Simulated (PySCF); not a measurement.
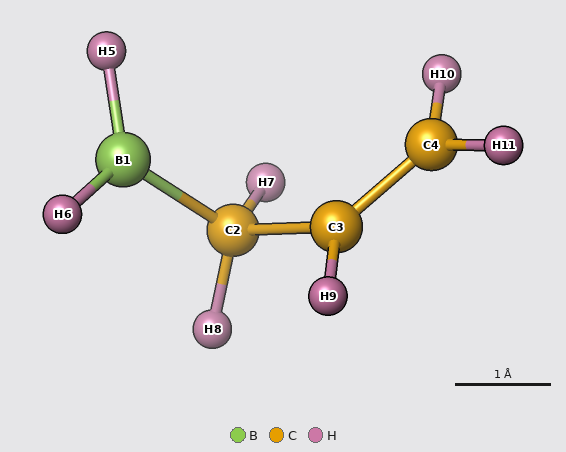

The structure (ball-and-stick view, seen at a tilt; atoms are numbered from 1 in the order of the input). Bond lengths as drawn: B–C 1.57 Å, B–H 1.17 Å, C–C 1.32 to 1.50 Å and C–H 1.08 to 1.09 Å.

# Two runs on C3H7B

System: C3H7B.
Method of run A: GIAO PBE0/pcSseg-1 NMR shielding, non-relativistic, gas phase (PySCF 2.14.0).

The geometry comes from this level: GFN2-xTB. Text and figures count atoms from 1; the logs count them from 0 in places.

**The input, run A**
```
{"job": {"kind": "nmr", "xc": "PBE0", "basis": "pcSseg-1", "pop": false}, "charge": 0, "multiplicity": 1}
B      1.580561     0.239708     0.185726
C      0.549248    -0.745110    -0.479875
C     -0.595616     0.192521    -0.751706
C     -1.675484     0.290994     0.004584
H      1.649855     0.318967     1.349551
H      2.225454     0.948570    -0.484605
H      0.211965    -1.552418     0.168286
H      0.884703    -1.169673    -1.426184
H     -0.481238     0.827861    -1.620174
H     -1.812523    -0.322760     0.879796
H     -2.474019     0.975381    -0.227910
```

The first line tells a small driver script what to run in PySCF; the rest is the geometry in Å.

Command:
```bash
OMP_NUM_THREADS=1 python <driver script> task.json out
```

Hardware: 1 CPU thread, shared host.

**Output (run A)**
```
coarse grid: 8688 points
cycle   1  E = -143.0671248943  dE =  2.127e-01  |g| = 3.193e-01  |ddm| = 2.723e+00
cycle   2  E = -143.0684105228  dE = -1.286e-03  |g| = 3.226e-01  |ddm| = 5.268e-01
cycle   3  E = -143.0960209075  dE = -2.761e-02  |g| = 2.413e-02  |ddm| = 2.735e-01
cycle   4  E = -143.0961708942  dE = -1.500e-04  |g| = 9.223e-03  |ddm| = 3.518e-02
cycle   5  E = -143.0961963993  dE = -2.551e-05  |g| = 3.109e-03  |ddm| = 1.202e-02
cycle   6  E = -143.0961986797  dE = -2.280e-06  |g| = 1.113e-03  |ddm| = 3.306e-03
final grid: 82440 points
cycle   7  E = -143.1192903648  dE = -2.311e-05  |g| = 7.004e-03  |ddm| = 1.897e-02
cycle   8  E = -143.1192842216  dE =  6.143e-06  |g| = 8.594e-03  |ddm| = 1.282e-02
cycle   9  E = -143.1193033531  dE = -1.913e-05  |g| = 1.399e-03  |ddm| = 7.235e-03
cycle  10  E = -143.1193038440  dE = -4.910e-07  |g| = 1.883e-04  |ddm| = 1.084e-03
cycle  11  E = -143.1193038533  dE = -9.248e-09  |g| = 4.588e-05  |ddm| = 1.996e-04
cycle  12  E = -143.1193038539  dE = -6.365e-10  |g| = 1.023e-05  |ddm| = 5.581e-05
converged SCF energy = -143.1193038539

GIAO shielding tensors (ppm)
atom      isotropic    diamagn.    paramagn.     s11        s22        s33       span
  0 B       26.110     192.604    -166.494    -31.120    -22.967    132.418    163.539
  1 C      147.447     249.794    -102.347    110.230    144.561    187.550     77.320
  2 C       58.058     258.216    -200.158    -56.761     68.286    162.650    219.411
  3 C       54.852     254.791    -199.938    -63.860     71.597    156.819    220.678
  4 H       24.665      29.912      -5.246     18.534     26.864     28.599     10.065
  5 H       24.696      29.910      -5.213     18.720     26.756     28.613      9.893
  6 H       28.795      31.666      -2.870     26.452     27.478     32.456      6.005
  7 H       28.810      29.996      -1.186     25.390     27.305     33.735      8.345
  8 H       26.031      32.014      -5.983     23.918     26.201     27.973      4.056
  9 H       26.059      31.809      -5.751     22.640     25.766     29.769      7.129
 10 H       26.076      29.827      -3.751     22.863     25.427     29.939      7.076
```

For run B the input was changed thus:
```diff
-B      1.580561     0.239708     0.185726
-C      0.549248    -0.745110    -0.479875
-C     -0.595616     0.192521    -0.751706
-C     -1.675484     0.290994     0.004584
-H      1.649855     0.318967     1.349551
-H      2.225454     0.948570    -0.484605
-H      0.211965    -1.552418     0.168286
-H      0.884703    -1.169673    -1.426184
-H     -0.481238     0.827861    -1.620174
-H     -1.812523    -0.322760     0.879796
-H     -2.474019     0.975381    -0.227910
+B      0.936704     0.355774     0.410586
+C      0.576015    -0.979572    -0.423772
+C     -0.488734    -0.007442    -0.662819
+C     -1.218112     0.469145     0.376892
+H      0.957517     0.252950     1.574497
+H      1.500371     1.254197    -0.091245
+H      0.312064    -1.837146     0.181570
+H      1.126635    -1.272066    -1.307645
+H     -0.499982     0.523609    -1.605639
+H     -1.350147    -0.093712     1.283629
+H     -1.852332     1.334263     0.263947
```

How does run B compare with run A?

With the same method and basis, run B lies 2.7 kcal/mol lower. The HOMO goes from −7.47 to −7.83 eV. The LUMO goes from −1.42 to −0.43 eV. The dipole moment goes from 0.58 to 1.84 D. Of all shieldings, the largest change is that of B1, by +103.6 ppm. The number of SCF iterations is the same.

**Output (run B)**
```
coarse grid: 8688 points
cycle   1  E = -143.0722271190  dE =  3.936e-01  |g| = 3.007e-01  |ddm| = 2.753e+00
cycle   2  E = -143.0693594675  dE =  2.868e-03  |g| = 3.339e-01  |ddm| = 6.091e-01
cycle   3  E = -143.1002812704  dE = -3.092e-02  |g| = 5.639e-02  |ddm| = 3.234e-01
cycle   4  E = -143.1009312523  dE = -6.500e-04  |g| = 2.577e-02  |ddm| = 6.254e-02
cycle   5  E = -143.1010998229  dE = -1.686e-04  |g| = 4.541e-03  |ddm| = 2.333e-02
cycle   6  E = -143.1011049701  dE = -5.147e-06  |g| = 1.624e-03  |ddm| = 4.852e-03
final grid: 82440 points
cycle   7  E = -143.1236303737  dE = -2.954e-05  |g| = 6.597e-03  |ddm| = 2.070e-02
cycle   8  E = -143.1236279570  dE =  2.417e-06  |g| = 7.363e-03  |ddm| = 1.105e-02
cycle   9  E = -143.1236420583  dE = -1.410e-05  |g| = 3.630e-04  |ddm| = 5.867e-03
cycle  10  E = -143.1236420831  dE = -2.482e-08  |g| = 2.007e-04  |ddm| = 4.575e-04
cycle  11  E = -143.1236420929  dE = -9.777e-09  |g| = 4.799e-05  |ddm| = 1.865e-04
cycle  12  E = -143.1236420935  dE = -5.917e-10  |g| = 1.646e-05  |ddm| = 5.756e-05
converged SCF energy = -143.1236420935

GIAO shielding tensors (ppm)
atom      isotropic    diamagn.    paramagn.     s11        s22        s33       span
  0 B      129.661     192.501     -62.840     91.113    145.852    152.018     60.905
  1 C      156.450     253.279     -96.829    128.403    156.799    184.148     55.745
  2 C       68.601     257.763    -189.163    -26.082     57.627    174.256    200.338
  3 C       71.114     256.359    -185.245    -33.023     81.106    165.258    198.281
  4 H       29.327      30.399      -1.072     26.863     28.655     32.463      5.599
  5 H       30.849      30.356       0.494     26.994     28.350     37.204     10.210
  6 H       30.191      31.168      -0.977     25.193     27.113     38.267     13.074
  7 H       29.416      30.479      -1.063     25.129     26.506     36.614     11.485
  8 H       26.240      31.889      -5.650     23.019     25.793     29.908      6.889
  9 H       27.045      31.668      -4.623     22.985     24.806     33.344     10.358
 10 H       26.472      30.335      -3.863     22.935     24.964     31.517      8.582
```

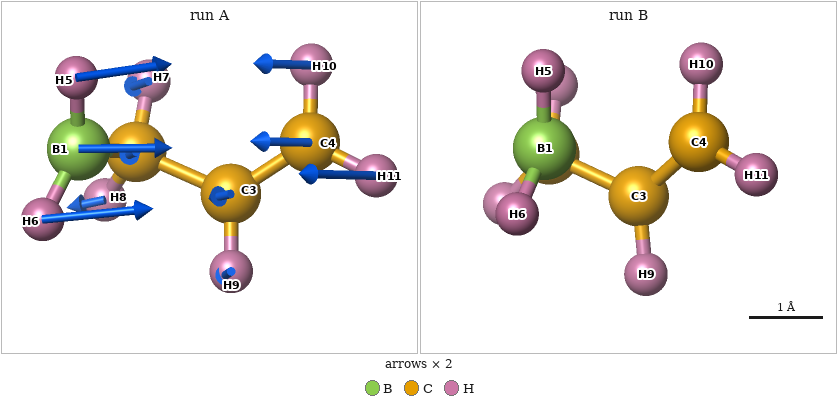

The two input geometries at one scale (ball-and-stick view, seen at a tilt). The blue arrows on the first give the shifts of the atoms after the best rigid fit, magnified 2 times. An H atom moves most after the best rigid fit: 0.80 Å. By element the largest moves are H 0.80 Å, B 0.65 Å, C 0.52 Å. Among the contacts that change: C–C 1.505 → 1.461 Å, B–C 1.574 → 1.615 Å, C–C 1.322 → 1.357 Å, C–H 1.090 → 1.082 Å.

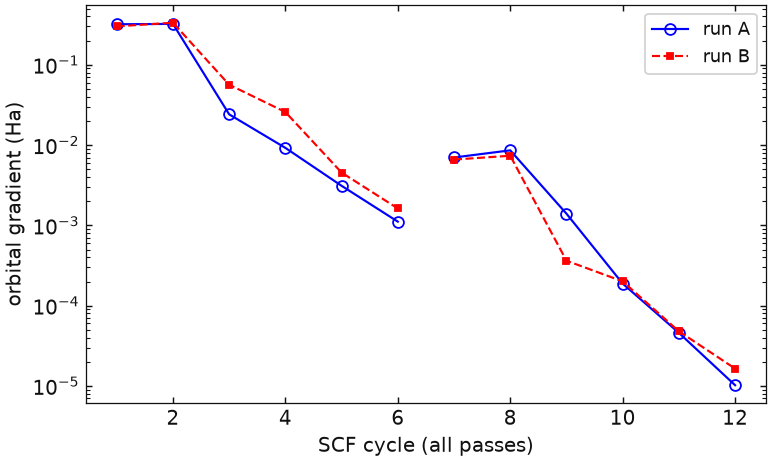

Convergence of the two runs: orbital gradient against the SCF cycle. A break in a curve parts two SCF passes (coarse and final grid). Run A takes 12 cycles in all, and run B takes 12.

**The two runs side by side**

| quantity | run A | run B |
| --- | --- | --- |
| outcome | converged | converged |
| total energy (hartree) | −143.119304 | −143.123642 |
| HOMO (eV) | −7.47 | −7.83 |
| LUMO (eV) | −1.42 | −0.43 |
| dipole moment (D) | 0.58 | 1.84 |
| shielding of B1 (ppm) | 26.1 | 129.7 |
| shielding of C2 (ppm) | 147.4 | 156.4 |
| shielding of C3 (ppm) | 58.1 | 68.6 |
| shielding of C4 (ppm) | 54.9 | 71.1 |
| shielding of H5 (ppm) | 24.7 | 29.3 |
| shielding of H6 (ppm) | 24.7 | 30.8 |
| shielding of H7 (ppm) | 28.8 | 30.2 |
| SCF iterations | 12 | 12 |
| basis functions | 103 | 103 |
| wall time (shared host) | 4.5 s | 4.6 s |

Hardware for the timed runs behind this: one thread of Arm Neoverse V1. The machines were shared with other jobs.
